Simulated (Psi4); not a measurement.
**BSiH5 (boranylsilane) at B3LYP/def2-TZVP**

What is the vertical singlet–triplet gap of BSiH5 (boranylsilane) at B3LYP/def2-TZVP? 

The results are computed with Psi4 1.11.

1 further run of the same task is left out (set aside as unsound or not needed).

## Step 1: The structure to begin with

The species is BSiH5 (7 atoms), meant as a singlet with charge 0. SMILES: `B[SiH3]`. The shape is that of a PBE0-D4/def2-TZVP optimisation.

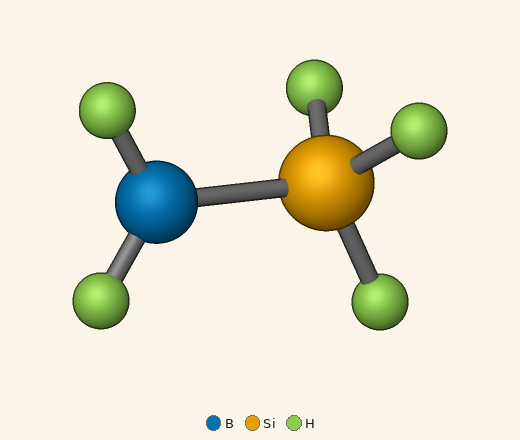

Viewed from a chosen angle; boron blue, silicon amber, hydrogen green.

## Step 2: A single-point energy at B3LYP/def2-TZVP

Contents of bh5si.py:

```python
import psi4

psi4.set_memory('2200 MB')
psi4.set_num_threads(1)
psi4.set_output_file('psi4.out', False)

mol = psi4.geometry("""
0 1
B     -0.043200    -1.189000     0.204300
Si     0.089100     0.785300    -0.148500
H     -1.126000    -1.690600     0.290100
H      0.906400    -1.902500     0.335400
H     -0.616000     1.093400    -1.427200
H     -0.623600     1.516700     0.939600
H      1.474500     1.318800    -0.239500
units angstrom
symmetry c1
""")

psi4.set_options({
    'basis': 'def2-TZVP',
    'reference': 'rks',
    'puream': True,
    'e_convergence': 1e-09,
    'd_convergence': 1e-08,
    'scf_type': 'pk',
    'dft_radial_points': 99,
    'dft_spherical_points': 590,
})

e_tot = psi4.energy("b3lyp")
print(f'total energy {e_tot:.8f} hartree = {e_tot * 27.211386:.5f} eV')
for k, v in sorted(psi4.core.scalar_variables().items()):
    print(f'{k:45s} {v:18.10f}')
```

Command:

```
$ python bh5si.py
```

psi4.out:

```text
[...]
  Running in c1 symmetry.
[...]
  Nuclear repulsion =   47.564448936710967
[...]
  Multiplicity = 1
[...]
  Nalpha       = 12
  Nbeta        = 12
[...]
    Number of basis functions: 98
[...]
   @RKS iter   1:  -317.24295769937191   -5.33313e-01   4.36599e-03 DIIS/ADIIS
[...]
   @RKS iter  10:  -317.34388727220767   -2.33058e-12   1.52104e-09 DIIS
[...]
    Orbital Energies [Eh]
    ---------------------
    Doubly Occupied:
       1A    -66.096531     2A     -6.770555     3A     -5.261693
       4A     -3.619668     5A     -3.619438     6A     -3.618484
       7A     -0.560276     8A     -0.483768     9A     -0.374472
      10A     -0.352206    11A     -0.336878    12A     -0.304044
[...]
  @RKS Final Energy:  -317.34388727220767
   => Energetics <=
    Nuclear Repulsion Energy =             47.5644489367109671
    One-Electron Energy =                -531.5616619601248658
    Two-Electron Energy =                 188.2925087033960097
    DFT Exchange-Correlation Energy =     -21.6391829521897243
    Empirical Dispersion Energy =           0.0000000000000000
    VV10 Nonlocal Energy =                  0.0000000000000000
    Total Energy =                       -317.3438872722076098
[...]
 Multipole Moments:
 ------------------------------------------------------------------------------------
     Multipole            Electronic (a.u.)      Nuclear  (a.u.)        Total (a.u.)
 ------------------------------------------------------------------------------------
 L = 1.  Multiply by 2.5417464519 to convert [e a0] to [Debye]
 Dipole X            :          0.1264750           -0.1158999            0.0105751
 Dipole Y            :         -0.8215253            0.6794414           -0.1420840
 Dipole Z            :          0.1475731           -0.1220477            0.0255254
 Magnitude           :                                                    0.1447454
[...]
```

On the terminal:

```text
total energy -317.34388727 hartree = -8635.36701 eV
CURRENT ENERGY                                   -317.3438872722
CURRENT REFERENCE ENERGY                         -317.3438872722
DD SOLVATION ENERGY                                 0.0000000000
DFT FUNCTIONAL TOTAL ENERGY                      -317.3438872722
DFT TOTAL ENERGY                                 -317.3438872722
DFT VV10 ENERGY                                     0.0000000000
DFT XC ENERGY                                     -21.6391829522
GRID ELECTRONS ALPHA                               11.9999999683
GRID ELECTRONS BETA                                11.9999999683
GRID ELECTRONS TOTAL                               23.9999999367
NUCLEAR REPULSION ENERGY                           47.5644489367
ONE-ELECTRON ENERGY                              -531.5616619601
PCM POLARIZATION ENERGY                             0.0000000000
PE ENERGY                                           0.0000000000
SCF ITERATION ENERGY                             -317.3438872722
SCF ITERATIONS                                     10.0000000000
SCF TOTAL ENERGY                                 -317.3438872722
TWO-ELECTRON ENERGY                               188.2925087034
XC GRID RADIAL POINTS                              99.0000000000
XC GRID SPHERICAL POINTS                          590.0000000000
XC GRID TOTAL POINTS                           391230.0000000000
```

It took 15 s on 1 thread of AMD EPYC 7R43 (Zen 3), shared host; peak memory 0.9 GiB.

## Step 3: The triplet: energy and forces at UB3LYP/def2-TZVP

Contents of job.inp:

```
memory 2200 MB

molecule molecule1 {
  0 3
  B
  Si 1 r2
  H 1 r3 2 a3
  H 1 r4 3 a4 2 d4
  H 2 r5 1 a5 4 d5
  H 2 r6 5 a6 1 d6
  H 2 r7 6 a7 5 d7

  r2 = 2.009933
  r3 = 1.19642
  a3 = 118.94554
  r4 = 1.194994
  a4 = 117.45115
  d4 = -179.99763
  r5 = 1.492369
  a5 = 108.78924
  d5 = 121.71038
  r6 = 1.492263
  a6 = 107.3331
  d6 = -117.54871
  r7 = 1.487359
  a7 = 108.28026
  d7 = 116.68502
  symmetry c1
  no_reorient
  no_com
}

set basis def2-TZVP
set reference uks
set puream true
set e_convergence 1e-09
set d_convergence 1e-08
set scf_type pk
set dft_radial_points 99
set dft_spherical_points 590
set maxiter 100

e_tot, wfn = gradient('b3lyp', return_wfn=True)
oeprop(wfn, 'MAYER_INDICES', 'DIPOLE', 'WIBERG_LOWDIN_INDICES', title='B3LYP')
```

Command:

```
$ psi4 job.inp job.out -n 1
```

job.out, cut to the lines that bear on the results:

```text
[...]
  Running in c1 symmetry.
[...]
  Nuclear repulsion =   47.564449245815545
[...]
  Multiplicity = 3
[...]
  Nalpha       = 13
  Nbeta        = 11
[...]
    Number of basis functions: 98
[...]
   @UKS iter   1:  -317.02908927389387   -3.19444e-01   5.22157e-03 ADIIS/DIIS
[...]
   @UKS iter  14:  -317.21684627573552   -6.02540e-12   8.64176e-09 DIIS
[...]
   @S^2 Observed:                2.004427007E+00
[...]
  @UKS Final Energy:  -317.21684627573552
   => Energetics <=
    Nuclear Repulsion Energy =             47.5644492458155455
    One-Electron Energy =                -530.7326227272266124
    Two-Electron Energy =                 187.5578771364664021
    DFT Exchange-Correlation Energy =     -21.6065499307908624
    Empirical Dispersion Energy =           0.0000000000000000
    VV10 Nonlocal Energy =                  0.0000000000000000
    Total Energy =                       -317.2168462757355201
[...]
  -Total Gradient:
     Atom            X                  Y                   Z
    ------   -----------------  -----------------  -----------------
       1       -0.000002986541     0.001801344913     0.051152794301
       2       -0.000027754741    -0.004343855149    -0.026625745259
       3        0.000000561066    -0.012197947413    -0.020764756314
       4       -0.000000651361     0.013839191924    -0.019732586958
       5       -0.000204296233    -0.000065712980     0.003644121575
       6        0.000233223265    -0.000081218791     0.003628129634
       7        0.000001905135     0.001048196429     0.008698217654
[...]
 Multipole Moments:
 ------------------------------------------------------------------------------------
     Multipole            Electronic (a.u.)      Nuclear  (a.u.)        Total (a.u.)
 ------------------------------------------------------------------------------------
 L = 1.  Multiply by 2.5417464519 to convert [e a0] to [Debye]
 Dipole X            :         -0.0000995            0.0000434           -0.0000561
 Dipole Y            :         -0.1731752            0.1610882           -0.0120870
 Dipole Z            :         -0.0078721            0.6811895            0.6733174
 Magnitude           :                                                    0.6734259
[...]
```

It took 39 s on 1 thread of AMD EPYC 7R43 (Zen 3), shared host; peak memory 0.9 GiB.

## Step 4: Summary of results

At B3LYP/def2-TZVP:

| quantity | value |
| --- | --- |
| singlet: total energy | -317.34389 Eh |
| singlet: dipole moment | 0.37 D |
| singlet: HOMO energy | -8.27 eV |
| singlet: LUMO energy | -2.69 eV |
| singlet: HOMO–LUMO gap | 5.58 eV |
| triplet: total energy | -317.21685 Eh |
| triplet: dipole moment | 1.71 D |
| triplet: HOMO energy (highest over α and β) | -4.89 eV |
| triplet: ⟨S²⟩ | 2.004 |
| triplet: largest force on an atom | 2.632 eV/Å |
| vertical energy of the triplet above the singlet | 3.457 eV |

**Reading.** At this shape the triplet lies 3.46 eV (334 kJ/mol) above the singlet.
